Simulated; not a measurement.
# Simulated STM of Rh(110) with every third atom of each close-packed row removed

Aim: Tersoff-Hamann images and vacuum spectra of Rh(110) with every third atom of each close-packed row removed.

Method: plane-wave DFT, PBE-D3(BJ), built-in PAW, in the first sound run; inputs show where later runs differ.

### 1. Starting point

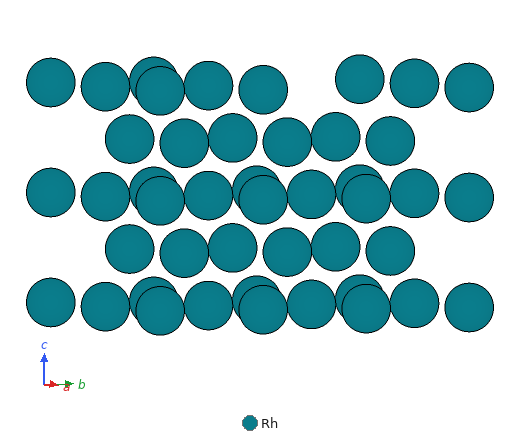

Start, viewed from the side, with the c axis up; rhodium blue. 2×1×1 cells are drawn. Some periodic images of atoms are drawn too.

The cell holds 14 atoms: 14 Rh. Cell: a = 3.800 Å, b = 8.061 Å, c = 22.374 Å, α = 90.0°, β = 90.0°, γ = 90.0°. Vacuum lies along c.

### 2. Relaxing the slab

The structure is relaxed first, because levels and dipoles at a surface follow the positions of the outer atoms.

input.yaml reads:

```yaml
crystal:
  lattice:
    - [3.8, 0.0, 0.0]
    - [0.0, 8.0610173055, 0.0]
    - [0.0, 0.0, 22.374011537]
  atoms:
    - { symbol: Rh, position: [0.0, 0.0, 0.3799050513] }
    - { symbol: Rh, position: [0.0, 0.33333333, 0.3799050513] }
    - { symbol: Rh, position: [0.0, 0.66666667, 0.3799050513] }
    - { symbol: Rh, position: [0.5, 0.16666667, 0.4399525256] }
    - { symbol: Rh, position: [0.5, 0.5, 0.4399525256] }
    - { symbol: Rh, position: [0.5, 0.83333333, 0.4399525256] }
    - { symbol: Rh, position: [0.0, 0.0, 0.5] }
    - { symbol: Rh, position: [0.0, 0.33333333, 0.5] }
    - { symbol: Rh, position: [0.0, 0.66666667, 0.5] }
    - { symbol: Rh, position: [0.5, 0.16666667, 0.5600474744] }
    - { symbol: Rh, position: [0.5, 0.5, 0.5600474744] }
    - { symbol: Rh, position: [0.5, 0.83333333, 0.5600474744] }
    - { symbol: Rh, position: [0.0, 0.0, 0.6200949487] }
    - { symbol: Rh, position: [0.0, 0.33333333, 0.6200949487] }
kpoints:
  mp_grid: { grid: [7, 4, 1] }
hamiltonian:
  xc: pbe
  dispersion: d3bj
scf:
  occupations: { method: fermi_dirac, width: 0.1 }
  convergence: { dr2_threshold: 1.0e-08 }
efield:
  axis: 3
  dipole_correction: true
  ramp_position: 0.97
  ramp_width: 0.06
relax:
  f_tol: 0.015
  max_steps: 90
  constraints: [{ sites: [0, 1, 2, 3, 4, 5] }]
output:
  write_potential: true
  write_density: true
  volumetric_format: npy
```

Run with:

```bash
> dft run input.yaml --threads 4 --pin off --max-ram 12288MiB --backend cpu --events-out ev --progress --plain --runs-dir out
```

Numbers of over 12 decimals in the logs are rounded to 6 here.

The log of the run:

```text
Engine: dft, x86_64-unknown-linux-gnu
Pseudopotentials: kind: paw
Pseudopotential: Rh, paw, valence charge 17, recommended cutoff 420 eV (normal), Rh.paw
Functional definition: PBE
  parameter kappa = 0.804
  parameter beta = 0.066725
  exchange = pbe_x(kappa = kappa, mu = beta*pi^2/3)
  correlation = pbe_c(beta = beta)
Crystal: 14 atoms, lattice volume = 685.358 Å³
Basis set: ecut = 420 eV, 13413 PW (Γ), exchange–correlation on 54×108×300 points (8 copies of the dense FFT grid, shifted against one another)
Bands: 143, of which v1, the nominal top of the filled ones, is band 119 counted from 1 (118 counted from 0)
Symmetry: 4 space group operations
Space group: Pmm2 (ITA 25), of the structure as read, at distance tolerance 8.8e-5 Å
k-points: 12 of 28
Non-local potential: Rh, projectors of the file, l = 0: 3, l = 1: 2, l = 2: 2, l = 3: 1
PAW form: soft (Blöchl's): semilocal exchange-correlation on the pseudo side does not see the compensation charge
PAW one-centre angular grid: Rh, 590 points (default); XC on 64 Gauss nodes
Initial density: superposition of atomic densities (neutral atoms: chi_scale 0, normalization atom), corrected by the library's trained network
Initial wavefunctions: pseudopotential atomic-orbital guess
Functional: x = pbe(κ = 0.804, μ = 0.219515), c = pbe(β = 0.066725)
SCF iter   1: F=—  HF=-89636.304107 eV  |F-HF|=—  |Δ(HF+E_count)|=         —  Δρ=7.51e-3  dr2=7.40e-1  ethr=1.77e-3  p=0.015 e·Å  D=3.92e-3 V/Å  ΔV_dip=-0.09 eV  dr2_dipole=5.07e-3  V_vac-E_F(+/−)=4.35/4.43 eV  ⟨swp⟩=7.9  Hψ=7237  notcnv=0  defer=16
efield: sawtooth ramp at fractional position 0.9700 (set: `efield.ramp_position`, or a place that a band, a saddle search or an elastic batch's reference lends), width 0.0600; the density the first Hamiltonian is built on has a dipole p = 0.015 e·Å; the dipole correction subtracts the counter field D = 3.92e-3 V/Å, which shifts the + side's vacuum level by -0.09 eV against the − side's; the planar-averaged density in the ramp window peaks in size at 2.0e-5 e/Å³
preconditioner: auto → LDOS  [metal: Δε(μ)=0.023 eV  Ē_g=4.737 eV  σ=0.100 eV  W_gap=0.06  n_scr=130 (ndim 8)  ℏωp=15.9 eV  f_vac=0.634  D(μ)=29.16/eV (n_scr^D=246)  β→1.0]
SCF iter   2: F=—  HF=-89636.293983 eV  |F-HF|=—  |Δ(HF+E_count)|=   1.01e-2  Δρ=3.75e-3  dr2=6.26e-2  ethr=3.11e-4  p=0.021 e·Å  D=5.56e-3 V/Å  ΔV_dip=-0.12 eV  dr2_dipole=3.73e-4  V_vac-E_F(+/−)=4.47/4.60 eV  ⟨swp⟩=2.7  Hψ=2242  notcnv=0  defer=31
SCF iter   3: F=—  HF=-89636.290850 eV  |F-HF|=—  |Δ(HF+E_count)|=   3.13e-3  Δρ=1.82e-3  dr2=1.84e-2  ethr=2.63e-5  p=0.018 e·Å  D=4.85e-3 V/Å  ΔV_dip=-0.11 eV  dr2_dipole=5.79e-6  V_vac-E_F(+/−)=4.46/4.57 eV  ⟨swp⟩=2.7  Hψ=3618  notcnv=0  defer=31
SCF iter   4: F=—  HF=-89636.288895 eV  |F-HF|=—  |Δ(HF+E_count)|=   1.96e-3  Δρ=6.25e-4  dr2=2.86e-3  ethr=7.73e-6  p=0.020 e·Å  D=5.17e-3 V/Å  ΔV_dip=-0.12 eV  dr2_dipole=1.34e-7  V_vac-E_F(+/−)=4.46/4.58 eV  ⟨swp⟩=2.3  Hψ=2554  notcnv=0  defer=31
SCF iter   5: F=—  HF=-89636.288877 eV  |F-HF|=—  |Δ(HF+E_count)|=   1.85e-5  Δρ=2.14e-4  dr2=5.22e-4  ethr=1.20e-6  p=0.020 e·Å  D=5.25e-3 V/Å  ΔV_dip=-0.12 eV  dr2_dipole=1.63e-6  V_vac-E_F(+/−)=4.46/4.58 eV  ⟨swp⟩=1.4  Hψ=1893  notcnv=0  defer=31
SCF iter   6: F=—  HF=-89636.288897 eV  |F-HF|=—  |Δ(HF+E_count)|=   2.01e-5  Δρ=6.53e-5  dr2=4.94e-5  ethr=2.19e-7  p=0.020 e·Å  D=5.29e-3 V/Å  ΔV_dip=-0.12 eV  dr2_dipole=5.12e-7  V_vac-E_F(+/−)=4.46/4.58 eV  ⟨swp⟩=2.2  Hψ=2561  notcnv=0  defer=31
SCF iter   7: F=—  HF=-89636.288250 eV  |F-HF|=—  |Δ(HF+E_count)|=   6.46e-4  Δρ=1.96e-5  dr2=3.25e-6  ethr=2.08e-8  p=0.020 e·Å  D=5.30e-3 V/Å  ΔV_dip=-0.12 eV  dr2_dipole=1.32e-8  V_vac-E_F(+/−)=4.46/4.58 eV  ⟨swp⟩=2.4  Hψ=2790  notcnv=0  defer=31
SCF iter   8: F=—  HF=-89636.287789 eV  |F-HF|=—  |Δ(HF+E_count)|=   4.61e-4  Δρ=5.91e-6  dr2=5.02e-7  ethr=1.36e-9  p=0.020 e·Å  D=5.30e-3 V/Å  ΔV_dip=-0.12 eV  dr2_dipole=5.40e-9  V_vac-E_F(+/−)=4.46/4.58 eV  ⟨swp⟩=2.0  Hψ=2491  notcnv=0  defer=31
SCF iter   9: F=—  HF=-89636.287790 eV  |F-HF|=—  |Δ(HF+E_count)|=   1.04e-6  Δρ=2.34e-6  dr2=6.67e-8  ethr=2.11e-10  p=0.020 e·Å  D=5.30e-3 V/Å  ΔV_dip=-0.12 eV  dr2_dipole=3.31e-9  V_vac-E_F(+/−)=4.46/4.58 eV  ⟨swp⟩=2.1  Hψ=2521  notcnv=0  defer=31
SCF iter  10: F=-89636.287790 eV  HF=-89636.287790 eV  |F-HF|=3.41e-8  |Δ(HF+E_count)|=   1.59e-7  Δρ=8.53e-7  dr2=8.13e-9  ethr=4.20e-12  p=0.020 e·Å  D=5.30e-3 V/Å  ΔV_dip=-0.12 eV  dr2_dipole=1.30e-10  V_vac-E_F(+/−)=4.46/4.58 eV  ⟨swp⟩=9.4  Hψ=11843  notcnv=0
SCF 1 converged in 10 iterations: F = -89636.287790 eV  dr2 = 8.13e-9
  greatest PAW one-centre occupation: 1.000 electrons in one spin orbital (limit 2), on the Rh atom at site 7 (counted from 0), in its partial waves of l = 0
relax step   1: F+E_penalty+E_count = -89636.28779035 eV  Δ(F+E_penalty+E_count) = +0.000e0 eV  max|allowed force component| = 1.201e0 eV/Å  Δτ_max = 0.0000 Å  (10 SCF iters, accepted)
Initial density: handed on by an earlier stage of this run
Initial wavefunctions: those handed on with the density
SCF iter   1: F=—  HF=-89636.669813 eV  |F-HF|=—  |Δ(HF+E_count)|=         —  Δρ=1.98e-2  dr2=1.11e1  ethr=3.10e-3  p=0.020 e·Å  D=5.30e-3 V/Å  ΔV_dip=-0.12 eV  dr2_dipole=2.49e0  V_vac-E_F(+/−)=4.43/4.55 eV  ⟨swp⟩=4.2  Hψ=3728  notcnv=0  defer=33
efield: sawtooth ramp at fractional position 0.9700 (set: `efield.ramp_position`, or a place that a band, a saddle search or an elastic batch's reference lends), width 0.0600; the density the first Hamiltonian is built on has a dipole p = 0.020 e·Å; the dipole correction subtracts the counter field D = 5.30e-3 V/Å, which shifts the + side's vacuum level by -0.12 eV against the − side's; the planar-averaged density in the ramp window peaks in size at 5.5e-6 e/Å³
preconditioner: auto → LDOS  [metal: Δε(μ)=0.025 eV  Ē_g=4.882 eV  σ=0.100 eV  W_gap=0.06  n_scr=130 (ndim 8)  ℏωp=15.9 eV  f_vac=0.641  D(μ)=28.51/eV (n_scr^D=246)  β→1.0]
SCF iter   2: F=—  HF=-89636.375936 eV  |F-HF|=—  |Δ(HF+E_count)|=   2.94e-1  Δρ=7.07e-3  dr2=1.99e-1  ethr=3.10e-3  p=0.039 e·Å  D=1.02e-2 V/Å  ΔV_dip=-0.23 eV  dr2_dipole=2.14e-2  V_vac-E_F(+/−)=4.40/4.63 eV  ⟨swp⟩=2.3  Hψ=2105  notcnv=0  defer=34
SCF iter   3: F=—  HF=-89636.460697 eV  |F-HF|=—  |Δ(HF+E_count)|=   8.48e-2  Δρ=3.82e-3  dr2=1.10e-1  ethr=8.35e-5  p=0.024 e·Å  D=6.38e-3 V/Å  ΔV_dip=-0.14 eV  dr2_dipole=4.16e-3  V_vac-E_F(+/−)=4.44/4.59 eV  ⟨swp⟩=2.4  Hψ=3217  notcnv=0  defer=34
[...]
SCF iter  10: F=-89636.491276 eV  HF=-89636.491276 eV  |F-HF|=1.09e-8  |Δ(HF+E_count)|=   4.12e-8  Δρ=5.52e-7  dr2=3.39e-9  ethr=4.20e-12  p=0.012 e·Å  D=3.23e-3 V/Å  ΔV_dip=-0.07 eV  dr2_dipole=2.55e-10  V_vac-E_F(+/−)=4.50/4.57 eV  ⟨swp⟩=9.2  Hψ=11585  notcnv=0
SCF 3 converged in 10 iterations: F = -89636.491276 eV  dr2 = 3.39e-9
relax step   3: F+E_penalty+E_count = -89636.49127553 eV  Δ(F+E_penalty+E_count) = -3.396e-2 eV  max|allowed force component| = 1.461e-1 eV/Å  Δτ_max = 0.0421 Å  (10 SCF iters, accepted)
[...]
relax step   4: F+E_penalty+E_count = -89636.49352486 eV  Δ(F+E_penalty+E_count) = -2.249e-3 eV  max|allowed force component| = 2.124e-2 eV/Å  Δτ_max = 0.0120 Å  (8 SCF iters, accepted)
SCF iter   1: F=—  HF=-89636.494715 eV  |F-HF|=—  |Δ(HF+E_count)|=         —  Δρ=3.33e-4  dr2=1.39e-3  ethr=1.77e-6  p=0.010 e·Å  D=2.51e-3 V/Å  ΔV_dip=-0.06 eV  dr2_dipole=2.93e-4  V_vac-E_F(+/−)=4.51/4.57 eV  ⟨swp⟩=2.2  Hψ=3080  notcnv=0  defer=34
efield: sawtooth ramp at fractional position 0.9700 (set: `efield.ramp_position`, or a place that a band, a saddle search or an elastic batch's reference lends), width 0.0600; the density the first Hamiltonian is built on has a dipole p = 0.010 e·Å; the dipole correction subtracts the counter field D = 2.51e-3 V/Å, which shifts the + side's vacuum level by -0.06 eV against the − side's; the planar-averaged density in the ramp window peaks in size at 4.9e-6 e/Å³
preconditioner: auto → LDOS  [metal: Δε(μ)=0.026 eV  Ē_g=4.840 eV  σ=0.100 eV  W_gap=0.06  n_scr=130 (ndim 8)  ℏωp=15.9 eV  f_vac=0.639  D(μ)=28.82/eV (n_scr^D=246)  β→1.0]
SCF iter   2: F=—  HF=-89636.494664 eV  |F-HF|=—  |Δ(HF+E_count)|=   5.11e-5  Δρ=1.58e-4  dr2=1.15e-4  ethr=5.84e-7  p=0.009 e·Å  D=2.36e-3 V/Å  ΔV_dip=-0.05 eV  dr2_dipole=1.62e-5  V_vac-E_F(+/−)=4.51/4.56 eV  ⟨swp⟩=2.4  Hψ=2673  notcnv=0  defer=34
SCF iter   3: F=—  HF=-89636.494683 eV  |F-HF|=—  |Δ(HF+E_count)|=   1.87e-5  Δρ=1.02e-4  dr2=5.03e-5  ethr=4.82e-8  p=0.009 e·Å  D=2.48e-3 V/Å  ΔV_dip=-0.06 eV  dr2_dipole=1.72e-7  V_vac-E_F(+/−)=4.51/4.57 eV  ⟨swp⟩=2.7  Hψ=3318  notcnv=0  defer=34
SCF iter   4: F=—  HF=-89636.494131 eV  |F-HF|=—  |Δ(HF+E_count)|=   5.52e-4  Δρ=1.26e-5  dr2=9.60e-7  ethr=2.11e-8  p=0.009 e·Å  D=2.40e-3 V/Å  ΔV_dip=-0.05 eV  dr2_dipole=5.55e-8  V_vac-E_F(+/−)=4.51/4.56 eV  ⟨swp⟩=2.0  Hψ=2656  notcnv=0  defer=34
SCF iter   5: F=—  HF=-89636.493654 eV  |F-HF|=—  |Δ(HF+E_count)|=   4.77e-4  Δρ=6.23e-6  dr2=3.36e-7  ethr=4.03e-10  p=0.009 e·Å  D=2.39e-3 V/Å  ΔV_dip=-0.05 eV  dr2_dipole=8.01e-9  V_vac-E_F(+/−)=4.51/4.56 eV  ⟨swp⟩=3.2  Hψ=3615  notcnv=0  defer=34
SCF iter   6: F=—  HF=-89636.493656 eV  |F-HF|=—  |Δ(HF+E_count)|=   1.40e-6  Δρ=2.29e-6  dr2=7.15e-8  ethr=1.41e-10  p=0.009 e·Å  D=2.38e-3 V/Å  ΔV_dip=-0.05 eV  dr2_dipole=1.47e-9  V_vac-E_F(+/−)=4.51/4.56 eV  ⟨swp⟩=2.1  Hψ=2424  notcnv=0  defer=34
SCF iter   7: F=-89636.493656 eV  HF=-89636.493656 eV  |F-HF|=6.76e-8  |Δ(HF+E_count)|=   1.91e-7  Δρ=9.26e-7  dr2=9.74e-9  ethr=4.20e-12  p=0.009 e·Å  D=2.38e-3 V/Å  ΔV_dip=-0.05 eV  dr2_dipole=1.50e-10  V_vac-E_F(+/−)=4.51/4.56 eV  ⟨swp⟩=8.8  Hψ=12119  notcnv=0
SCF 5 converged in 7 iterations: F = -89636.493656 eV  dr2 = 9.74e-9
relax step   5: F+E_penalty+E_count = -89636.49365594 eV  Δ(F+E_penalty+E_count) = -1.311e-4 eV  max|allowed force component| = 1.431e-2 eV/Å  Δτ_max = 0.0042 Å  (7 SCF iters, accepted)
NSCF: frozen V_eff on 12 k-points
the band table was solved once a step of the walk had ended and its energy, with any forces and stress, was formed, with the checks that follow a solve (8012 applications of the Hamiltonian). They found nothing against the state; the energy, forces and stress were not computed again (output.eigenvalues in the input reference)
WARN: The input density's exchange-correlation potential varies sharply where the density is thin. Do not read a vacuum level from v_tot or v_xc, or from such a field of the output density. On a cell that repeats whose density bears no net charge and no dipole along the vacuum's axis use v_es (v_loc + v_h of the components); under efield.dipole_correction with no amplitude use v_es + v_field, which holds any external [...]
SCF converged after 7 iterations
Free energy (F): -89636.493656 eV
Harris-Foulkes:  -89636.493656 eV  (|F-HF|=6.76e-8)
Internal energy: -89635.563675 eV  (E = F + TS)
E sigma→0 (E₀):  -89636.028665 eV
Entropy (-TS):   -0.929981 eV (-66.427 meV/atom)
Fermi energy:    3.004575 eV
Dipole field:    D = 0.002371 V/Å  (p = 0.008979 e·Å, saw-weighted, corrected)
Work function:   Φ+ = 4.5115 eV   Φ− = 4.5646 eV
Levels:          The Fermi level and band energies are counted from a zero that moves with the ramp; work functions are not
--- Per-component energies (eV) ---
  E_band       = -5708.541191
  E_kinetic    = 8012.247589
  E_local      = -346791.009230  (includes V_loc(G=0)·N_el)
  E_nonlocal   = 4986.097845
  E_hartree    = 167884.659592
  E_xc         = -3090.378630
  E_vxc        = -3877.242738  (∫ρ·V_xc dr)
  E_paw        = -50224.855510  (= ΣΔE_a)
  E_vpaw       = -3808.083583  (= ΣTr[D̂ρ^β])
  E_aug_tail   = 0.012047  (compensation charges beyond the density's cutoff)
  E_efield     = 0.000011  (sawtooth field / dipole correction)
  E_vefield    = 0.123877  (∫n·V_field dr)
  E_ewald      = 129593.396628
  E_disp       = -5.734017  (pairwise vdW)
  E_smearing   = -0.929981  (= −TS)
  E_closure    = 0.000000  (closes the sum)
  Σ components = -89636.493656   (vs F -89636.493656, Δ=0.00e0)
--- Forces (eV/Å), atoms counted from 1 ---
  atom   1  Rh     0.00000000     0.02641795     0.74881249
  atom   2  Rh     0.00000000    -0.02641795     0.74881249
  atom   3  Rh     0.00000000     0.00000000     0.92219610
  atom   4  Rh     0.00000000     0.00000000    -0.68071925
  atom   5  Rh     0.00000000     0.23942078    -0.87150284
  atom   6  Rh     0.00000000    -0.23942078    -0.87150284
  atom   7  Rh     0.00000000     0.00995876    -0.00203160
  atom   8  Rh     0.00000000    -0.00995876    -0.00203160
  atom   9  Rh     0.00000000     0.00000000     0.00038221
  atom  10  Rh     0.00000000     0.00000000    -0.00117685
  atom  11  Rh     0.00000000     0.01224783     0.00197931
  atom  12  Rh     0.00000000    -0.01224783     0.00197931
  atom  13  Rh     0.00000000     0.01431011     0.00239690
  atom  14  Rh     0.00000000    -0.01431011     0.00239690
  max |Σ_I F_I| component: 9.28e-6 eV/Å
--- Band table (eV; the first three rows and the last of 12) ---
  k-point 0: bands = [... 115 lower, 2.9017, 2.9140, 2.9512, 2.9850, 3.1250, 3.2487, 3.2568, 3.2617, ... 20 higher]
  k-point 1: bands = [... 115 lower, 2.8444, 2.8637, 2.9447, 3.0504, 3.0865, 3.1096, 3.2203, 3.3068, ... 20 higher]
  k-point 2: bands = [... 115 lower, 2.7687, 2.8833, 2.9679, 2.9828, 3.0667, 3.0751, 3.2547, 3.3347, ... 20 higher]
  k-point 11: bands = [... 115 lower, 2.5480, 2.6431, 2.9169, 2.9429, 3.0556, 3.0993, 3.1601, 3.3123, ... 20 higher]
--- Relaxed structure (5 steps of the walk, 5 accepted, 0 SCFs on fresh bases) ---
  F+E_penalty+E_count = -89636.49365594 eV   max|allowed force component| = 1.431e-2 eV/Å
  atoms:
    - { symbol: Rh, position: [0.0, 1.6666666697544891e-9, 0.3799050513] }
    - { symbol: Rh, position: [0.0, 0.333333, 0.3799050513] }
    - { symbol: Rh, position: [0.0, 0.666667, 0.3799050513] }
    - { symbol: Rh, position: [0.5, 0.166667, 0.4399525256] }
    - { symbol: Rh, position: [0.5, 0.500000, 0.4399525256] }
    - { symbol: Rh, position: [0.5, 0.833333, 0.4399525256] }
    - { symbol: Rh, position: [0, -0.00131739, 0.497850] }
    - { symbol: Rh, position: [0, 0.334651, 0.497850] }
    - { symbol: Rh, position: [0.0, 0.666667, 0.500338] }
    - { symbol: Rh, position: [0.5, 0.166667, 0.561740] }
    - { symbol: Rh, position: [0.5, 0.502524, 0.559439] }
    - { symbol: Rh, position: [0.5, 0.830809, 0.559439] }
    - { symbol: Rh, position: [0.0, 0.000442955, 0.613204] }
    - { symbol: Rh, position: [0, 0.332890, 0.613204] }
```

Wall time 1.9 min (4 threads of Intel Xeon Platinum 8488C (Sapphire Rapids), shared host); peak memory 2.3 GiB; 7.1 min of CPU time.

The steps of the relaxation:

```tsv
step	energy less that of the first step (eV)	largest force component (eV/Å)
1	0.0000	1.2008
2	-0.1695	0.5946
3	-0.2035	0.1461
4	-0.2057	0.0212
5	-0.2059	0.0143
```

Forces are held to the 4 operations that the run works with; a distortion that breaks them can't arise in this run.

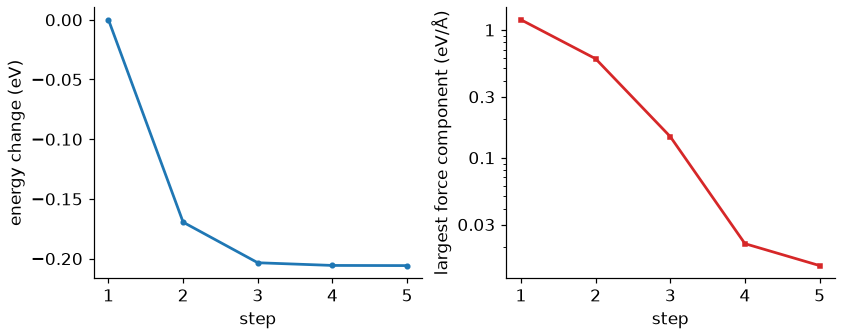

Energy and largest force along the relaxation.

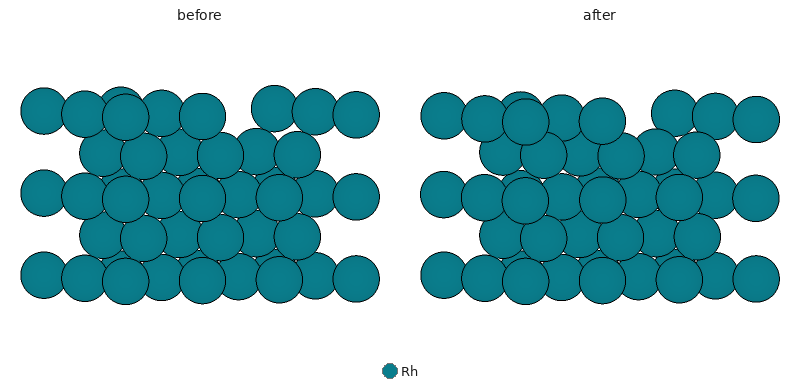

The structure before and after the relaxation, drawn at the same scale.

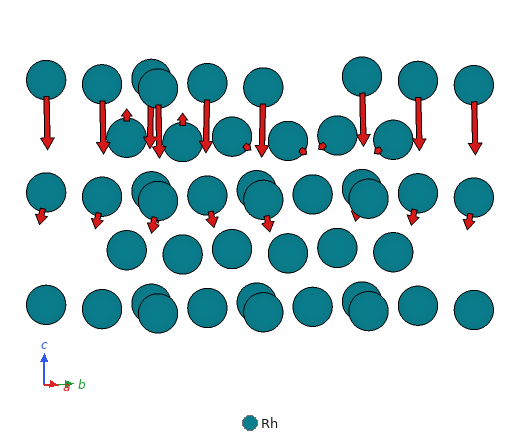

Displacements in the relaxation, exaggerated; the longest in the cell stands for 0.15 Å. 2×1×1 cells are drawn. Some periodic images of atoms are drawn too.

The atoms that moved most (Å):

```tsv
atom	dx	dy	dz	length
Rh13	0.000	0.004	-0.154	0.154
Rh14	0.000	-0.004	-0.154	0.154
Rh8	0.000	0.011	-0.048	0.049
Rh7	0.000	-0.011	-0.048	0.049
Rh10	0.000	0.000	0.038	0.038
Rh11	0.000	0.020	-0.014	0.024
Rh12	0.000	-0.020	-0.014	0.024
Rh9	0.000	0.000	0.008	0.008
```

Final coordinates:

```cif
data_structure
_symmetry_space_group_name_H-M 'P 1'
_symmetry_Int_Tables_number 1
_cell_length_a 3.8000
_cell_length_b 8.0610
_cell_length_c 22.3740
_cell_angle_alpha 90.000
_cell_angle_beta 90.000
_cell_angle_gamma 90.000
_cell_volume 685.36
loop_
_atom_site_label
_atom_site_type_symbol
_atom_site_fract_x
_atom_site_fract_y
_atom_site_fract_z
_atom_site_occupancy
Rh1 Rh 0.00000 0.00000 0.37991 1
Rh2 Rh 0.00000 0.33333 0.37991 1
Rh3 Rh 0.00000 0.66667 0.37991 1
Rh4 Rh 0.50000 0.16667 0.43995 1
Rh5 Rh 0.50000 0.50000 0.43995 1
Rh6 Rh 0.50000 0.83333 0.43995 1
Rh7 Rh 0.00000 0.99868 0.49785 1
Rh8 Rh 0.00000 0.33465 0.49785 1
Rh9 Rh 0.00000 0.66667 0.50034 1
Rh10 Rh 0.50000 0.16667 0.56174 1
Rh11 Rh 0.50000 0.50252 0.55944 1
Rh12 Rh 0.50000 0.83081 0.55944 1
Rh13 Rh 0.00000 0.00044 0.61320 1
Rh14 Rh 0.00000 0.33289 0.61320 1
```

This step gave:

```yaml
energy_at_zero_smearing: -89636.0287 eV
work_function_upper_face: 4.512 eV
work_function_lower_face: 4.565 eV
dipole_along_the_normal: 0.008979 e·Å
step_between_the_vacuum_levels: -0.05304 eV
```

The relaxation took 5 steps and lowered the energy by 0.21 eV; the largest force on the free atoms ends at 0.014 eV/Å.

The work function of the upper face is 4.51 eV.

(Continued in part 2 of 3.)

[Logs are printed without paths, hosts, clocks, repeated set-up lines and the standing remarks that a program may print on its own settings, such as how far it seeks lower states.]

[Hosts, paths, dates, database ids (printed as entryN), source tags and the programs' standing remarks are cut or masked in the printed files.]
